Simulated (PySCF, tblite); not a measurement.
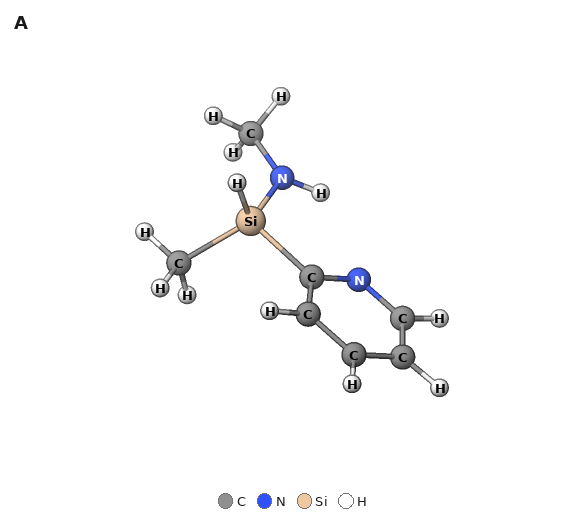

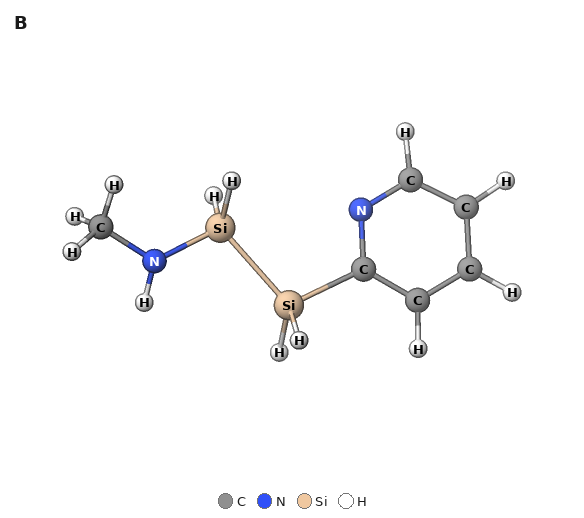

Two related species, optimised with GFN2-xTB; properties computed with PySCF 2.14.0. Both: charge 0, singlet.

Question: What are A and B?

Answer: A is C7H12N2Si (CN[Si@@H](C)c1ccccn1), B is C6H12N2Si2 (CN[SiH2][SiH2]c1ccccn1).

Compare them. With PBE0/pcSseg-1: dipole moment (D), HOMO–LUMO gap (eV), HOMO energy (Kohn–Sham orbital) (eV).

```tsv
quantity	A	B
dipole moment (D)	1.58	1.63
HOMO–LUMO gap (eV)	5.39	5.52
HOMO energy (Kohn–Sham orbital) (eV)	−6.25	−6.45
```

Each is one conformer, and GFN2-xTB frequency runs at these geometries show minima.

The geometry is semi-empirical. Around Si such bond lengths and angles can be off by a tenth of an ångström or more and by several degrees, and values that hang on the shape move with them.

Time and hardware: 4 timed runs behind this (inputs of 22 atoms) needed 1.2 to 81 s of wall time each, on one thread of Arm Neoverse V1. The hosts were shared, so the times are rough.
